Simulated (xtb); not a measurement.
# CdF2 (SMILES [F][Cd][F]) at GFN0-xTB

Aim: the energy change on altering one bond length of CdF2 at GFN0-xTB, from 2 runs. 

Program for the calculation: xtb 6.7.1.

9 further runs of the same task are left out: 1 that didn't finish, 8 set aside as unsound or not needed.

**1. The structure to begin with**

CdF2: 3 atoms, total charge 0, spin state singlet. SMILES: `[F][Cd][F]`. The shape is that of a PBE0-D4/def2-TZVP optimisation.

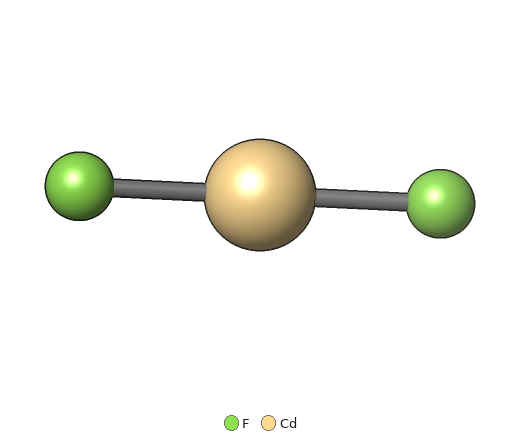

Viewed from a chosen angle; fluorine green, cadmium orange.

**2. Energy and gradient at GFN0-xTB**

Contents of detailed.inp:

```
$chrg 0
$spin 0
$end
```

Contents of coord:

```
$coord
      2.756543497992      1.612125356918      1.669762003719  f
     -0.006991986661     -0.040629111679     -0.008314794948  cd
     -2.770149526089     -1.693761525502     -1.686391593616  f
$end
```

The run is started by

```
xtb coord --gfn0 -I detailed.inp --json --grad | tee xtb.out
```

The log of the run (excerpt; [...] marks lines left out):

```text
* xtb version 6.7.1
[...]
[WARNING] Please study the warnings concerning your input carefully
-1- prog_main_parseArguments: The use of '--gfn0' is discouraged, please use '--gfn 0' next time
########################################################################
[...]
          :  # basis functions                  12          :
[...]
          :  # electrons                        16          :
[...]
 Zeroth order Hamiltonian       ...        0 min,  0.000 sec ( 24.016%)
[...]
         ::                     SUMMARY                     ::
         :::::::::::::::::::::::::::::::::::::::::::::::::::::
         :: total energy              -8.667461816604 Eh    ::
         :: gradient norm              0.028711558645 Eh/a0 ::
         :: HOMO-LUMO gap              5.168571225504 eV    ::
         ::.................................................::
         :: H0 energy                 -8.656987884451 Eh    ::
         :: repulsion energy           0.007302153280 Eh    ::
         :: electrostat energy        -0.017455458359 Eh    ::
         :: -> Gsolv                   0.000000000000 Eh    ::
         ::    -> Gsasa                0.000000000000 Eh    ::
         ::    -> Gshift               0.000000000000 Eh    ::
         :: dispersion energy         -0.000320627073 Eh    ::
         :: short-range corr.          0.000000000000 Eh    ::
         :: add. restraining           0.000000000000 Eh    ::
         :: total charge               0.000000000000 e     ::
         :::::::::::::::::::::::::::::::::::::::::::::::::::::
[...]
         8        2.0000           -0.4428967             -12.0518 (HOMO)
         9                         -0.2529552              -6.8833 (LUMO)
[...]
     #   Z          covCN         q      C6AA      α(0)
     1   9          0.676    -0.096    10.276     3.694
     2  48          1.353     0.191   224.417    28.413
     3   9          0.676    -0.096    10.276     3.694
[...]
     #   Z sym  total        # sym  WBO       # sym  WBO       # sym  WBO
 ---------------------------------------------------------------------------
     1   9      0.736 --     2      0.701
     2  48      1.403 --     3      0.701     1      0.701
     3   9      0.736 --     2      0.701
 ---------------------------------------------------------------------------
[...]
          | TOTAL ENERGY               -8.667461816604 Eh   |
          | GRADIENT NORM               0.028711558645 Eh/α |
          | HOMO-LUMO GAP               5.168571225504 eV   |
           -------------------------------------------------
[...]
```

Standard error:

```text
normal termination of xtb
```

Wall time 0.028 s (1 thread of Arm Neoverse N1, shared host).

**3. The distorted shape**

Contents of coord:

```
$coord angs
     2.6286480     1.5527970     1.5940170  F
    -0.0037000    -0.0215000    -0.0044000  Cd
    -1.4659000    -0.8963000    -0.8924000  F
$end
```

The run is started by

```
xtb coord --grad --gfn 0 -c 0 | tee out.txt
```

The log of the run (excerpt; [...] marks lines left out):

```text
* xtb version 6.7.1
[...]
          :  # basis functions                  12          :
[...]
          :  # electrons                        16          :
[...]
 Zeroth order Hamiltonian       ...        0 min,  0.000 sec ( 24.585%)
[...]
         ::                     SUMMARY                     ::
         :::::::::::::::::::::::::::::::::::::::::::::::::::::
         :: total energy              -8.592676490868 Eh    ::
         :: gradient norm              0.021424301392 Eh/a0 ::
         :: HOMO-LUMO gap              1.785999537073 eV    ::
         ::.................................................::
         :: H0 energy                 -8.565061648092 Eh    ::
         :: repulsion energy           0.003651980588 Eh    ::
         :: electrostat energy        -0.030916171850 Eh    ::
         :: -> Gsolv                   0.000000000000 Eh    ::
         ::    -> Gsasa                0.000000000000 Eh    ::
         ::    -> Gshift               0.000000000000 Eh    ::
         :: dispersion energy         -0.000350651514 Eh    ::
         :: short-range corr.          0.000000000000 Eh    ::
         :: add. restraining           0.000000000000 Eh    ::
         :: total charge              -0.000000000000 e     ::
         :::::::::::::::::::::::::::::::::::::::::::::::::::::
[...]
         8        2.0000           -0.4430119             -12.0550 (HOMO)
         9                         -0.3773776             -10.2690 (LUMO)
[...]
     #   Z          covCN         q      C6AA      α(0)
     1   9          0.000    -0.161    11.248     3.905
     2  48          0.676     0.227   457.003    50.134
     3   9          0.676    -0.066    10.002     3.645
[...]
     #   Z sym  total        # sym  WBO       # sym  WBO       # sym  WBO
 ---------------------------------------------------------------------------
     1   9      0.099
     2  48      1.261 --     3      1.162
     3   9      1.162 --     2      1.162
 ---------------------------------------------------------------------------
[...]
          | TOTAL ENERGY               -8.592676490868 Eh   |
          | GRADIENT NORM               0.021424301392 Eh/α |
          | HOMO-LUMO GAP               1.785999537073 eV   |
           -------------------------------------------------
[...]
```

Standard error:

```text
normal termination of xtb
```

Wall time 0.029 s (1 thread of Arm Neoverse N1, shared host).

**4. What came out**

At GFN0-xTB:

| quantity | value |
| --- | --- |
| first shape: total energy | -8.66746 Eh |
| first shape: dipole moment | 0.00 D |
| first shape: HOMO energy | -12.05 eV |
| first shape: LUMO energy | -6.88 eV |
| first shape: HOMO–LUMO gap | 5.17 eV |
| first shape: dispersion energy | -0.84 kJ/mol |
| first shape: largest force on an atom | 1.044 eV/Å |
| first shape: mean polarisability (D4 model) | 35.8 bohr³ |
| distorted shape: total energy | -8.59268 Eh |
| distorted shape: dipole moment | 11.62 D |
| distorted shape: HOMO energy | -12.05 eV |
| distorted shape: LUMO energy | -10.27 eV |
| distorted shape: HOMO–LUMO gap | 1.79 eV |
| distorted shape: dispersion energy | -0.92 kJ/mol |
| distorted shape: largest force on an atom | 0.894 eV/Å |
| distorted shape: mean polarisability (D4 model) | 57.7 bohr³ |
| energy change with the F1–Cd2 bond stretched from 1.921 to 3.459 Å | 2.035 eV |

What this shows: With the F1–Cd2 bond stretched from 1.921 to 3.459 Å the energy rises by 2.04 eV (47 kcal/mol). The first shape isn't relaxed at this level, so the change isn't measured from a minimum. The largest force (first shape) is 1.04 eV/Å: the shape isn't a stationary point for this species at this level.
